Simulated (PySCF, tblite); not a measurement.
# C₇H₁₃BO: geometry, infrared bands and NMR shifts

Aim: predict the infrared bands and NMR shifts of C₇H₁₃BO (`[BH3-][O+]1C[C@@H]2C=CC[C@H]1C2`).

The runs use tblite 0.8.0 and PySCF 2.14.0, with density-fitted response routines of our own; the level of theory stands in each step. All values are computed, except where a source is named. Atoms are numbered from 0 throughout.

## Step 1: Starting geometry

22 atoms, charge 0, multiplicity 1; geometry from: force field or distance geometry start.

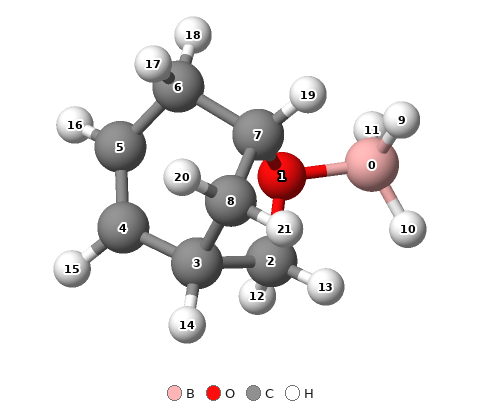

The starting geometry (boron pink, oxygen red, carbon grey, hydrogen white), atoms numbered; sticks join atoms by distance.

## Step 2: Optimising the geometry with GFN2-xTB

The job: settings as JSON, then the geometry in Å.

```
{"job": {"kind": "relax", "xc": "GFN2-xTB", "basis": "xTB"}, "charge": 0, "multiplicity": 1}
B      2.247800     0.607000    -0.487600
O      0.817500     0.190600    -0.507700
C      0.812500    -1.165100    -0.209100
C     -0.568700    -1.337400     0.437300
C     -1.619200    -1.027000    -0.545300
C     -1.784700     0.218700    -0.987400
C     -1.201700     1.376300    -0.261600
C      0.061300     0.861900     0.437500
C     -0.456200    -0.186800     1.424400
H      2.383000     1.451000     0.360200
H      2.968300    -0.317800    -0.269900
H      2.434900     1.080600    -1.565700
H      0.911500    -1.819300    -1.072100
H      1.572600    -1.380300     0.567900
H     -0.681500    -2.307000     0.936100
H     -2.244000    -1.838600    -0.899200
H     -2.353500     0.387500    -1.897200
H     -1.889300     1.730700     0.543200
H     -0.928800     2.182700    -0.956000
H      0.630800     1.662100     0.926300
H     -1.434600     0.096200     1.864000
H      0.311700    -0.446800     2.161100
```

On the command line:

```bash
> OMP_NUM_THREADS=1 python probes_run.py task.json out
```

One launch serves the whole session: the jobs run in the order shown.

Log:

```text
step      E/eV     max force
  0    -731.27098    2.602
  1    -731.53524    1.582
  2    -731.69039    0.675
  3    -731.78934    0.830
  4    -731.88447    0.686
  5    -731.95943    0.564
  6    -732.01513    0.432
  7    -732.05614    0.518
  8    -732.08768    0.364
  9    -732.11274    0.421
 10    -732.13386    0.382
 11    -732.14667    0.241
 12    -732.15541    0.226
 13    -732.16346    0.291
 14    -732.17095    0.304
 15    -732.17708    0.176
 16    -732.18139    0.170
 17    -732.18495    0.168
 18    -732.18900    0.238
 19    -732.19367    0.207
 20    -732.19815    0.131
 21    -732.20204    0.127
 22    -732.20574    0.157
 23    -732.20937    0.159
 24    -732.21267    0.127
 25    -732.21569    0.142
 26    -732.21852    0.136
 27    -732.22082    0.095
 28    -732.22245    0.098
 29    -732.22362    0.073
 30    -732.22461    0.085
 31    -732.22552    0.070
 32    -732.22626    0.057
 33    -732.22686    0.047
 34    -732.22743    0.065
 35    -732.22799    0.061
 36    -732.22845    0.040
 37    -732.22879    0.038
 38    -732.22909    0.053
 39    -732.22945    0.059
 40    -732.22985    0.052
 41    -732.23020    0.045
 42    -732.23047    0.031
 43    -732.23068    0.035
 44    -732.23088    0.029
 45    -732.23107    0.033
 46    -732.23123    0.034
 47    -732.23138    0.034
 48    -732.23155    0.038
 49    -732.23174    0.034
 50    -732.23194    0.037
 51    -732.23218    0.050
 52    -732.23249    0.057
 53    -732.23291    0.055
 54    -732.23339    0.055
 55    -732.23386    0.048
 56    -732.23429    0.044
 57    -732.23478    0.046
 58    -732.23536    0.059
 59    -732.23601    0.056
 60    -732.23668    0.070
 61    -732.23742    0.074
 62    -732.23832    0.077
 63    -732.23958    0.092
 64    -732.24141    0.122
 65    -732.24384    0.167
 66    -732.24665    0.184
 67    -732.24571    0.237
 68    -732.25138    0.148
 69    -732.25363    0.095
 70    -732.25633    0.103
 71    -732.26094    0.148
 72    -732.26371    0.135
 73    -732.26737    0.112
 74    -732.26908    0.254
 75    -732.27246    0.123
 76    -732.27425    0.101
 77    -732.27811    0.191
 78    -732.28031    0.102
 79    -732.28286    0.090
 80    -732.28710    0.102
 81    -732.29061    0.121
 82    -732.29394    0.138
 83    -732.29636    0.133
 84    -732.29967    0.108
 85    -732.30163    0.111
 86    -732.30409    0.089
 87    -732.30568    0.096
 88    -732.30843    0.108
 89    -732.31011    0.098
 90    -732.31153    0.117
 91    -732.31279    0.087
 92    -732.31391    0.074
 93    -732.31511    0.063
 94    -732.31594    0.068
 95    -732.31715    0.080
 96    -732.31834    0.093
 97    -732.31948    0.101
 98    -732.32056    0.088
 99    -732.32153    0.086
100    -732.32262    0.081
101    -732.32361    0.081
102    -732.32474    0.085
103    -732.32590    0.080
104    -732.32758    0.077
105    -732.32896    0.075
106    -732.32990    0.063
107    -732.33052    0.067
108    -732.33117    0.081
109    -732.33199    0.083
110    -732.33302    0.085
111    -732.33407    0.077
112    -732.33487    0.055
113    -732.33540    0.044
114    -732.33579    0.042
115    -732.33617    0.043
116    -732.33650    0.040
117    -732.33673    0.033
118    -732.33691    0.028
119    -732.33705    0.026
120    -732.33718    0.022
121    -732.33729    0.022
122    -732.33739    0.018
123    -732.33749    0.021
124    -732.33759    0.018
125    -732.33766    0.014
126    -732.33770    0.012
127    -732.33772    0.009
```

Step by step: (not every step is listed)

```tsv
step	energy from step 0 (eV)	largest force (eV/Å)
0	0.0000	2.6021
1	-0.2643	1.5824
2	-0.4194	0.6753
3	-0.5184	0.8298
4	-0.6135	0.6856
5	-0.6884	0.5639
6	-0.7441	0.4316
7	-0.7852	0.5182
8	-0.8167	0.3641
19	-0.9227	0.2069
30	-0.9536	0.0855
41	-0.9592	0.0452
52	-0.9615	0.0569
63	-0.9686	0.0924
74	-0.9981	0.2538
85	-1.0307	0.1108
96	-1.0474	0.0931
107	-1.0595	0.0671
118	-1.0659	0.0280
122	-1.0664	0.0181
123	-1.0665	0.0205
124	-1.0666	0.0184
125	-1.0667	0.0145
126	-1.0667	0.0122
127	-1.0667	0.0095
```

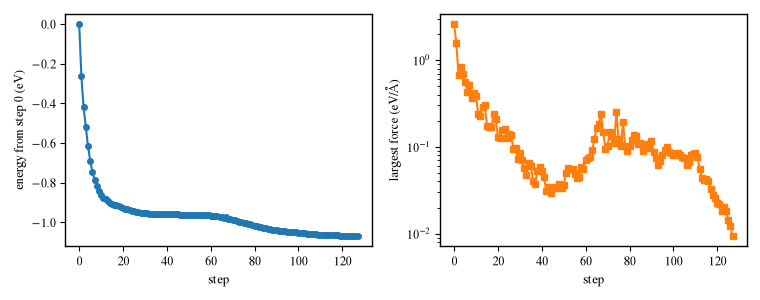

Energy and force, step by step.

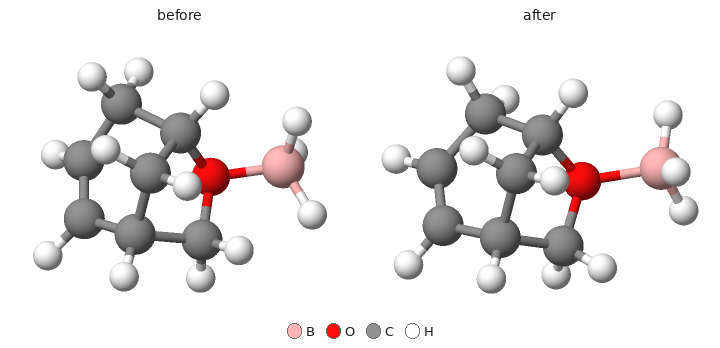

Before and after, at one scale.

Close pairs (by a distance rule), those that changed most:

```tsv
bond	before (Å)	after (Å)	change (Å)
B0–O1	1.490	1.635	+0.145
O1–C7	1.384	1.438	+0.053
O1–C2	1.388	1.430	+0.042
C3–C4	1.472	1.505	+0.033
C6–H17	1.116	1.094	-0.022
C8–H20	1.109	1.088	-0.022
C5–C6	1.486	1.500	+0.014
C2–H13	1.108	1.094	-0.014
```

The end geometry stands in the next job.

## Step 3: Vibrational analysis with GFN2-xTB

The job: settings as JSON, then the geometry in Å.

```
{"job": {"kind": "ir", "xc": "GFN2-xTB", "basis": "xTB"}, "charge": 0, "multiplicity": 1}
B      2.504683     0.672623    -0.267941
O      0.948470     0.206337    -0.450135
C      0.748981    -1.198984    -0.276032
C     -0.562340    -1.321644     0.507098
C     -1.731481    -1.112086    -0.417000
C     -2.009151     0.096536    -0.879057
C     -1.193097     1.300637    -0.514126
C     -0.000379     0.913307     0.366398
C     -0.436388    -0.099385     1.417340
H      2.791035     0.476986     0.876085
H      3.097639    -0.014635    -1.033210
H      2.499524     1.821822    -0.569562
H      0.708911    -1.662528    -1.265114
H      1.589849    -1.616842     0.285757
H     -0.634046    -2.269610     1.039556
H     -2.313035    -1.975385    -0.700395
H     -2.842675     0.266577    -1.544883
H     -1.820187     2.030768     0.006173
H     -0.820795     1.778620    -1.424234
H      0.496647     1.795801     0.770819
H     -1.371423     0.172792     1.901584
H      0.338847    -0.242322     2.170028
```

Log:

```text
mode    cm-1     km/mol
  1      69.9     10.60
  2     180.8      2.16
  3     213.6      2.51
  4     263.6      4.56
  5     268.9      3.08
  6     346.9      0.70
  7     389.2      0.97
  8     444.8      3.67
  9     498.8     30.29
 10     501.6      5.05
 11     615.3      0.85
 12     733.3     11.05
 13     758.5     11.30
 14     849.0     18.07
 15     871.0     17.73
 16     879.9     17.93
 17     902.7     21.09
 18     905.6      8.41
 19     912.0     17.81
 20     915.9     21.72
 21     952.2     16.35
 22     967.1     16.44
 23     995.0     12.32
 24    1000.5     16.75
 25    1030.1      3.83
 26    1068.3     12.00
 27    1075.9     36.59
 28    1101.8      3.79
 29    1129.5      9.28
 30    1141.5    207.03
 31    1159.9      8.82
 32    1171.1     14.95
 33    1177.7      3.16
 34    1215.3      2.39
 35    1244.3     46.71
 36    1252.6     41.39
 37    1259.8      1.35
 38    1274.2      2.25
 39    1282.6      3.31
 40    1296.9      6.75
 41    1308.6      1.97
 42    1328.1      1.42
 43    1346.0      4.92
 44    1450.1      6.39
 45    1467.3      3.93
 46    1478.6      0.24
 47    1719.0      7.17
 48    2410.8    252.38
 49    2484.9    232.28
 50    2496.5    185.46
 51    2941.3     18.40
 52    2949.2     23.77
 53    2968.8     21.41
 54    2974.3     14.69
 55    2987.4     15.89
 56    2997.6     34.33
 57    3005.4     40.56
 58    3031.4     26.90
 59    3075.9     21.57
 60    3096.0     59.46
```

The strongest bands and the atoms that carry them (share of the mass-weighted mode):

```tsv
cm⁻¹	km/mol	atoms
1142	207.0	H9 32 %, H10 25 %, H11 25 %
1244	46.7	H9 55 %, H10 19 %, H11 17 %
1253	41.4	H11 40 %, H10 36 %
2411	252.4	H9 92 %
2485	232.3	H11 83 %
2496	185.5	H10 85 %
3005	40.6	H21 77 %, H14 13 %
3096	59.5	H15 77 %, H16 15 %
```

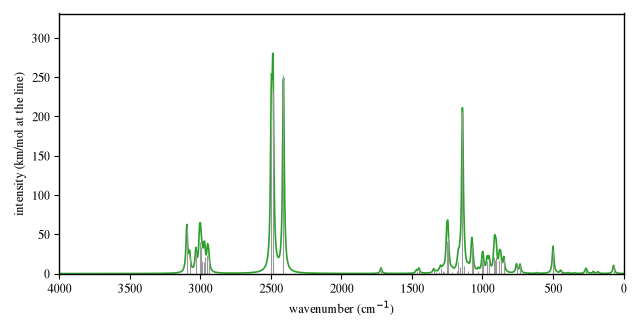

The infrared spectrum from these modes, unscaled. Lines are broadened to a width of 14 cm⁻¹ (Lorentzian).

## Step 4: Nuclear shieldings: PBE0/pcSseg-1

Settings changed since step 3:

```diff
@@ -1,2 +1,2 @@
-{"job": {"kind": "ir", "xc": "GFN2-xTB", "basis": "xTB"}, "charge": 0, "multiplicity": 1}
+{"job": {"kind": "nmr", "xc": "PBE0", "basis": "pcSseg-1"}, "charge": 0, "multiplicity": 1}
 B      2.504683     0.672623    -0.267941
```

With the program's defaults for keys left out, this is: GIAO PBE0/pcSseg-1 NMR shielding, non-relativistic, gas phase.

Log:

```text
coarse grid: 17840 points
cycle   1  E = -373.9743879482  dE =  1.348e+00  |g| = 4.706e-01  |ddm| = 4.103e+00
cycle   2  E = -373.9793655128  dE = -4.978e-03  |g| = 4.916e-01  |ddm| = 9.026e-01
cycle   3  E = -374.0323430459  dE = -5.298e-02  |g| = 1.023e-01  |ddm| = 4.605e-01
cycle   4  E = -374.0340122116  dE = -1.669e-03  |g| = 3.425e-02  |ddm| = 8.743e-02
cycle   5  E = -374.0342378029  dE = -2.256e-04  |g| = 8.105e-03  |ddm| = 3.050e-02
cycle   6  E = -374.0342514273  dE = -1.362e-05  |g| = 2.715e-03  |ddm| = 1.062e-02
cycle   7  E = -374.0342531754  dE = -1.748e-06  |g| = 8.772e-04  |ddm| = 2.984e-03
final grid: 170712 points
cycle   8  E = -374.1006200952  dE = -5.823e-05  |g| = 1.400e-02  |ddm| = 4.327e-02
cycle   9  E = -374.1005838969  dE =  3.620e-05  |g| = 2.018e-02  |ddm| = 2.200e-02
cycle  10  E = -374.1006582607  dE = -7.436e-05  |g| = 1.656e-03  |ddm| = 1.309e-02
cycle  11  E = -374.1006589128  dE = -6.521e-07  |g| = 3.238e-04  |ddm| = 1.903e-03
cycle  12  E = -374.1006589328  dE = -2.005e-08  |g| = 9.937e-05  |ddm| = 4.476e-04
cycle  13  E = -374.1006589351  dE = -2.232e-09  |g| = 2.165e-05  |ddm| = 1.221e-04
cycle  14  E = -374.1006589352  dE = -1.111e-10  |g| = 4.645e-06  |ddm| = 2.252e-05
converged SCF energy = -374.1006589352

GIAO shielding tensors (ppm)
atom      isotropic    diamagn.    paramagn.     s11        s22        s33       span
  0 B      101.753     188.092     -86.339     71.312     81.502    152.444     81.132
  1 O      280.415     400.330    -119.916    189.580    305.030    346.635    157.055
  2 C       97.661     244.767    -147.106     50.495     94.405    148.084     97.590
  3 C      147.097     252.720    -105.623    131.468    148.626    161.198     29.731
  4 C       45.706     254.757    -209.050    -66.087     48.900    154.307    220.394
  5 C       52.782     254.159    -201.378    -64.225     60.978    161.592    225.818
  6 C      147.299     246.985     -99.686    130.529    152.917    158.452     27.923
  7 C      100.084     246.045    -145.961     61.298     78.323    160.630     99.331
  8 C      153.369     249.219     -95.850    137.226    150.990    171.892     34.666
  9 H       28.700      30.896      -2.196     24.676     26.024     35.399     10.724
 10 H       28.710      30.098      -1.387     25.474     25.799     34.859      9.384
 11 H       28.616      30.391      -1.775     25.335     25.623     34.889      9.553
 12 H       27.315      30.079      -2.764     23.330     26.074     32.541      9.212
 13 H       27.687      30.884      -3.197     22.477     27.605     32.980     10.503
 14 H       29.175      32.174      -2.999     24.710     26.659     36.155     11.445
 15 H       25.248      30.756      -5.507     23.548     25.699     26.498      2.950
 16 H       25.844      29.168      -3.324     23.683     26.261     27.589      3.906
 17 H       29.447      29.268       0.180     25.505     26.799     36.038     10.534
 18 H       29.072      29.725      -0.653     25.051     27.743     34.421      9.370
 19 H       27.003      31.322      -4.320     23.506     26.692     30.810      7.304
 20 H       30.029      31.225      -1.196     26.113     27.225     36.748     10.635
 21 H       29.304      31.550      -2.247     25.381     26.972     35.558     10.177
```

Run time: 98 s. Hardware: 1 thread of Arm Neoverse N1, shared host; peak memory 0.92 GiB.

Shifts follow as δ = σ(reference) − σ, with reference shieldings (ppm) from runs at the same level and on the same kind of geometry: 1H TMS 31.72, 13C TMS 186.9, 17O H2O 336.1, 11B BF3·OEt2 100.1. The references are single molecules in the gas phase, so shifts against H2O, NH3, PH3, H3PO4 or CFCl3 are not on the usual liquid scales and can be off by tens of ppm. Atoms listed in one row are averaged.

```tsv
atoms	environment	σ (ppm)	δ (ppm)	δ scaled to CDCl3
C4	alkene CH	45.7	141.2	135.9
C5	alkene CH	52.8	134.1	129.0
C2	sp3 CH2 bonded to O	97.7	89.3	85.2
C7	sp3 CH bonded to O	100.1	86.8	82.8
C3	allylic sp3 CH	147.1	39.8	37.0
C6	allylic sp3 CH2	147.3	39.6	36.8
C8	sp3 CH2 in a ring	153.4	33.6	30.8
H15	hydrogen on an alkene CH	25.25	6.47	6.20
H16	hydrogen on an alkene CH	25.84	5.87	5.64
H19	hydrogen on an sp3 CH bonded to O	27.00	4.71	4.55
H12	hydrogen on an sp3 CH2 bonded to O	27.32	4.40	4.26
H13	hydrogen on an sp3 CH2 bonded to O	27.69	4.03	3.90
H9, H10, H11	hydrogen on a boron bonded to O	28.68	3.04	–
H18	hydrogen on an allylic sp3 CH2	29.07	2.65	2.60
H14	hydrogen on an allylic sp3 CH	29.17	2.54	2.50
H21	hydrogen on an sp3 CH2 in a ring	29.30	2.41	2.38
H17	hydrogen on an allylic sp3 CH2	29.45	2.27	2.24
H20	hydrogen on an sp3 CH2 in a ring	30.03	1.69	1.70
B0	boron bonded to O, 3 H	101.8	-1.7	–
O1	donor oxygen of a Lewis adduct	280.4	55.7	–
```

The scaled column applies a straight-line fit of computed shieldings to shifts measured in CDCl3 (root-mean-square error 0.16 ppm for H, 1.9 ppm for C).

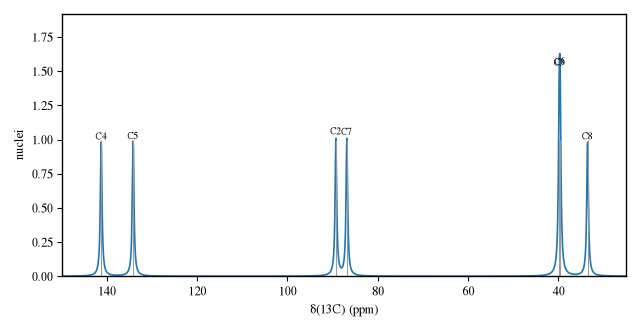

13C lines at the computed shifts, without couplings. Lines are broadened to a width of 0.43 ppm (Lorentzian).

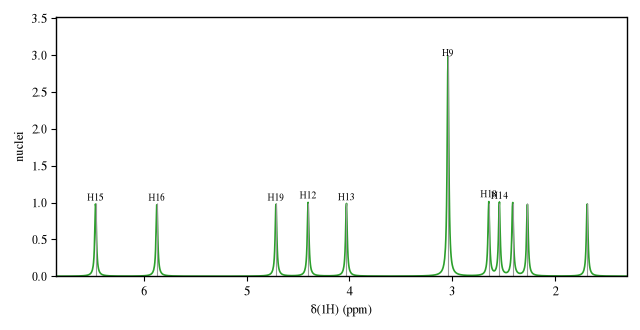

1H lines at the computed shifts, without couplings. Lines are broadened to a width of 0.02 ppm (Lorentzian).

Charges from the same density, by scheme (e):

```tsv
atoms	Mulliken	IAO	Hirshfeld	ESP fit
B0	-0.01	-0.31	-0.07	-0.01
O1	-0.53	-0.19	0.02	-0.06
C2	0.20	-0.06	0.03	-0.36
C3	-0.38	-0.13	-0.03	0.49
C4	-0.05	-0.17	-0.05	-0.58
C5	-0.17	-0.15	-0.04	0.07
C6	-0.07	-0.28	-0.07	-0.33
C7	-0.02	0.08	0.07	0.42
C8	-0.09	-0.27	-0.07	-0.57
```

Hirshfeld charges:

B0 -0.07; O1 0.02; C2 0.03; C3 -0.03; C4 -0.05; C5 -0.04; C6 -0.07; C7 0.07; C8 -0.07; H9 -0.11; H10 -0.10; H11 -0.10; H12 0.05; H13 0.05; H14 0.06; H15 0.05; H16 0.05; H17 0.05; H18 0.05; H19 0.06; H20 0.05; H21 0.05

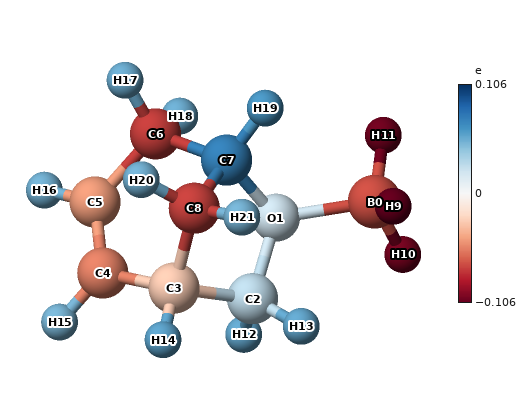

Hirshfeld charges, as colours on the atoms.

Mayer bond orders: B0–O1 0.45, O1–C2 0.80, C2–C3 0.98, C3–C4 0.97, C4–C5 1.91, C5–C6 1.03, C6–C7 1.01, C7–C8 1.00, C7–O1 0.76, C8–C3 0.98.

Ring of atoms O1, C2, C3, C7, C8: NICS(0) -7.5, NICS(1) -3.0, NICS(1)zz -7.2 ppm (means of both faces).

Ring of atoms C3, C4, C5, C6, C7, C8: NICS(0) -1.2, NICS(1) -3.0, NICS(1)zz 0.9 ppm (means of both faces).

The fields below are evaluated on a grid from the run's orbitals.

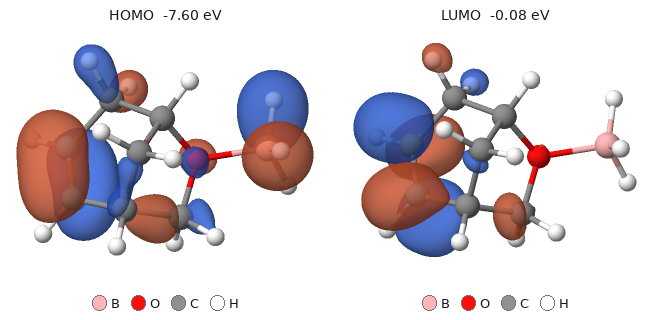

Frontier orbitals at PBE0/pcSseg-1; each surface holds 70 % of the orbital's density, blue and red mark the sign.

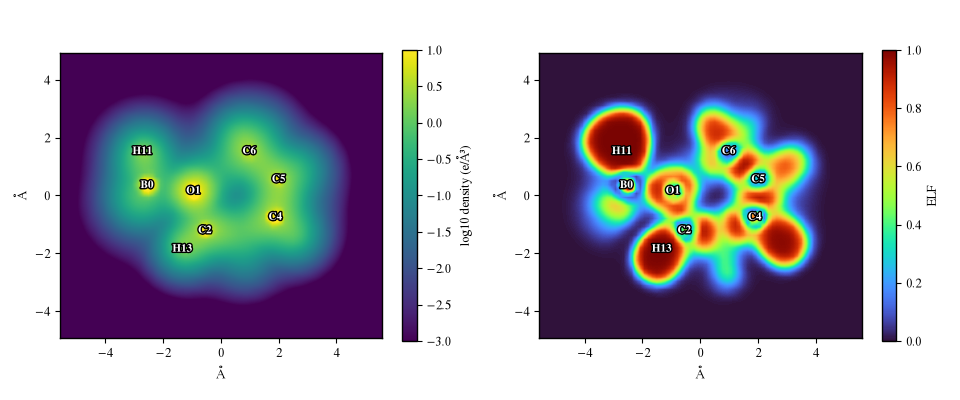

Density (left) and ELF (right) in a plane through or near 8 of the atoms.

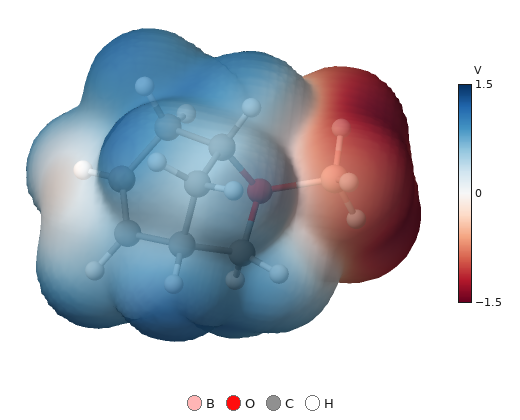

The potential that a unit positive charge feels on the 0.002 e/bohr³ surface, from -1.50 to 1.15 V.

## Step 5: Results

| quantity | value |
| --- | --- |
| strongest single infrared mode (GFN2-xTB) | 2411 cm⁻¹, 252 km/mol |
| zero-point energy (GFN2-xTB) | 117.0 kcal/mol |
| 13C shifts against TMS (PBE0/pcSseg-1) | 141.2, 134.1, 89.3, 86.8, 39.8, 39.6, 33.6 ppm |
| 1H shifts against TMS (PBE0/pcSseg-1, means over atoms taken as alike) | 6.47, 5.87, 4.71, 4.40, 4.03, 3.04, 2.65, 2.54, 2.41, 2.27, 1.69 ppm |
| 11B shifts against BF3·OEt2 (PBE0/pcSseg-1) | -1.7 ppm |
| 17O shifts against H2O (PBE0/pcSseg-1) | 55.7 ppm |
| surface potential, least and greatest | -1.50 V and 1.15 V |

Over 127 steps the energy fell by 1.067 eV; of the close pairs, B0–O1 changed most, 1.490 to 1.635 Å. All 60 modes are real, so the xTB geometry is a minimum. The strongest single mode, at 2411 cm⁻¹, moves mainly H9. GFN2-xTB is a fitted tight-binding method: band positions and strengths are rough. Its intensities can rank the bands wrongly.
